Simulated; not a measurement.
## Electronic structure of C3H6O3 (SMILES COC(O)C=O) in real space

Input

```
crystal:
  periodic: [false, false, false]
  atoms:
    - { symbol: C, position_ang: [-0.8288, -1.1154, -1.2218] }
    - { symbol: O, position_ang: [-0.4574, 0.2008, -0.7673] }
    - { symbol: C, position_ang: [0.3835, 0.0967, 0.3357] }
    - { symbol: O, position_ang: [-0.1854, -0.4177, 1.4729] }
    - { symbol: C, position_ang: [0.9741, 1.4839, 0.6122] }
    - { symbol: O, position_ang: [0.8386, 2.0855, 1.7063] }
    - { symbol: H, position_ang: [-1.479, -0.9169, -2.1115] }
    - { symbol: H, position_ang: [-1.4318, -1.5704, -0.48] }
    - { symbol: H, position_ang: [-0.0125, -1.6646, -1.4803] }
    - { symbol: H, position_ang: [1.2695, -0.5507, 0.1332] }
    - { symbol: H, position_ang: [-0.93441, -1.03436, 1.19705] }
    - { symbol: H, position_ang: [1.5442, 1.9624, -0.1876] }
basis:
  gaussian: { orbitals: def2-SVP }
hamiltonian:
  xc: revpbe
  dispersion: d4
relax:
  f_tol: 0.015
  max_steps: 40
output:
  orbitals: {}
```

Command:

```sh
dft run input.yaml --threads 2 --pin off --max-ram 3072MiB --backend cpu --events-out ev --progress --plain --runs-dir out
```

The fields are those of the relaxed geometry.

The calculation used an electronic-structure code, RKS revPBE-D4/def2-SVP.

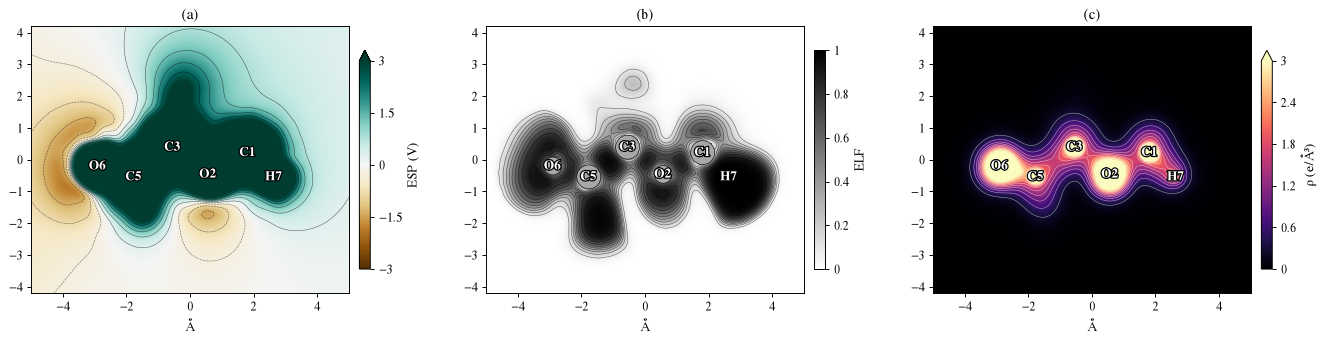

Figure 1. (a) electrostatic potential; (b) ELF; (c) electron density on the plane of atoms O2, C1 and H7. Grey discs cover the atomic cores in the ELF map.

Question: What do the fields say about this system?

Answer: The plane passes through C, O and H nuclei.
C–O (1.21 Å): the density is about 3.3 e/Å³ at the midpoint; the ELF peaks at about 0.85 between the atoms; a short, multiple covalent bond.
C–C (1.54 Å): the density is about 1.7 e/Å³ at the midpoint; the ELF peaks at about 0.95 between the atoms: a covalent bond.
C–H (1.11 Å): ρ at the midpoint is about 2 e/Å³; the ELF climbs to about 1 towards the hydrogen, as it does in any bond to H (a covalent bond by its length).
The ELF also peaks beside O2 and O6, away from the bonds: lone-pair regions.
In this plane, outside the dense part of the molecule, the potential is most negative (−1.9 V) near O6.

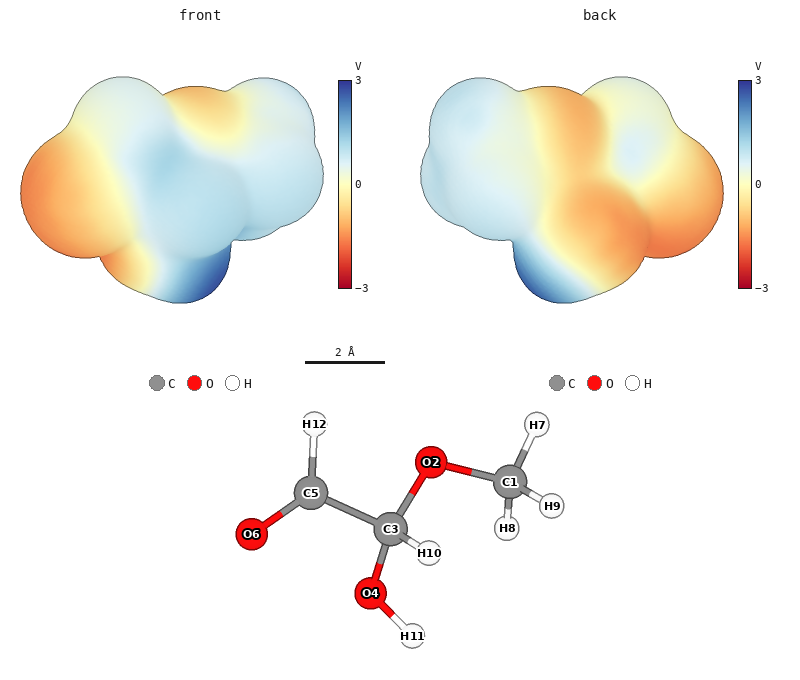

Figure 2. The electrostatic potential painted on the density surface at 0.002 e/bohr³, seen from the front and from behind; red is negative and blue positive. The bare structure is drawn below in the same view.

Question: Which sites attract a positive test charge, and which a negative one?

Answer: A positive charge is drawn to the negative regions and a negative charge to the positive ones. The most negative region (about −1.6 V) lies over O4 and O6, the most positive (about +2.6 V) over H11.

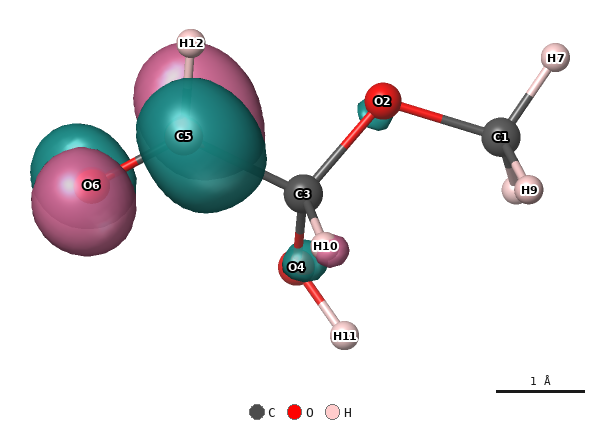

Figure 3. One frontier orbital at ±0.2 Å⁻³ᐟ² (teal and pink are the two phases), seen at a tilt.

Question: Which orbital is it: HOMO or LUMO?

Answer: The LUMO, at −2.04 eV. It lies mainly on C5 (about 45 %), O6 (about 35 %) and C3 (about 5 %); π-antibonding (π*) across C5–O6.

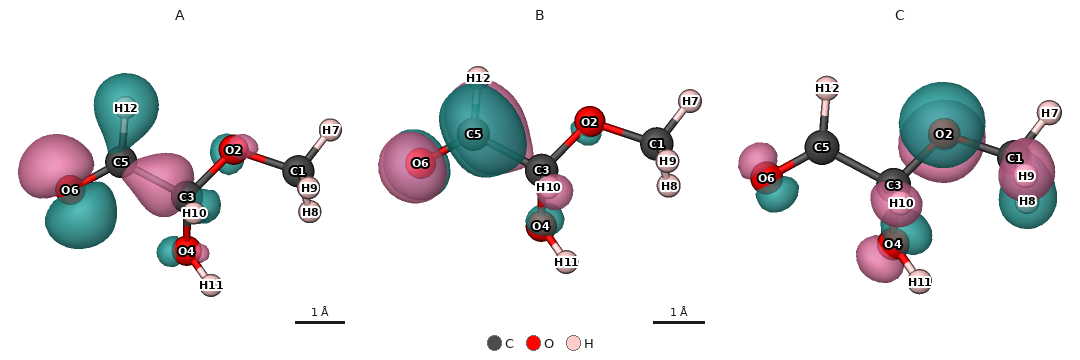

Figure 4. Three frontier orbitals at ±0.15 Å⁻³ᐟ² (teal and pink are the two phases), in no order.

Question: Which picture is the HOMO−1, the HOMO and the LUMO?

Answer: C is the HOMO−1 (−6.43 eV). Its weight (Hirshfeld) is mainly on O2 (about 55 %), C1 (about 10 %) and O4 (about 10 %). A is the HOMO (−5.70 eV). It lies mainly on O6 (about 60 %), C5 (about 15 %), C3 (about 10 %) and H12 (about 10 %). B is the LUMO (−2.04 eV). It lies mainly on C5 (about 45 %), O6 (about 35 %) and C3 (about 5 %); π-antibonding (π*) across C5–O6.

Question: What is the HOMO–LUMO gap?

Answer: 3.66 eV between the orbital energies.

The revPBE-D4/def2-SVP relaxation behind this (12 atoms in its input) needed 28 s (wall time) on 2 threads of AMD EPYC 9R14 (Zen 4), with a peak memory of 0.17 GiB. The host was shared, so the time is rough. The program was a development build.
